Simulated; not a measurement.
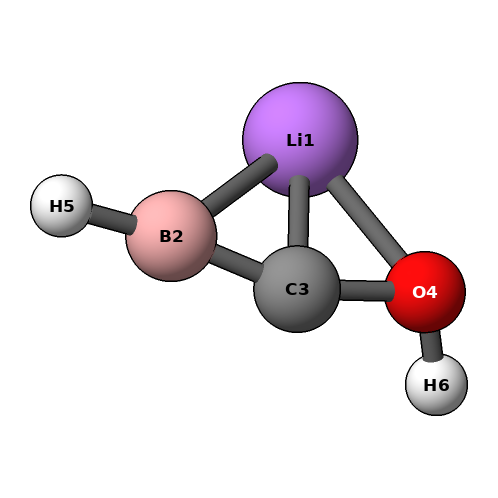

The questions are on Mulliken charges. Computed geometry: PBE-D4/def2-SVP optimisation. No frequency run is at hand to confirm it as a minimum. Properties computed with RKS PBE-D4/def2-SVP.

Q: Which atom carries the highest charge (most positive or least negative)?

A: Li1 (0.60 e).

Q: And the lowest?

A: B2 (−0.57 e).

List the Mulliken charges.

```tsv
atom	value (e)
Li1	0.60
B2	−0.57
C3	0.00
O4	−0.27
H5	0.02
H6	0.22
```

Mulliken values depend strongly on the basis set and can even reverse the polarity of a bond.

The run behind this (6 atoms in its input) took 66 s of wall time on 2 threads of Arm Neoverse N1. The host was shared, so the time is rough. The program was a development build.
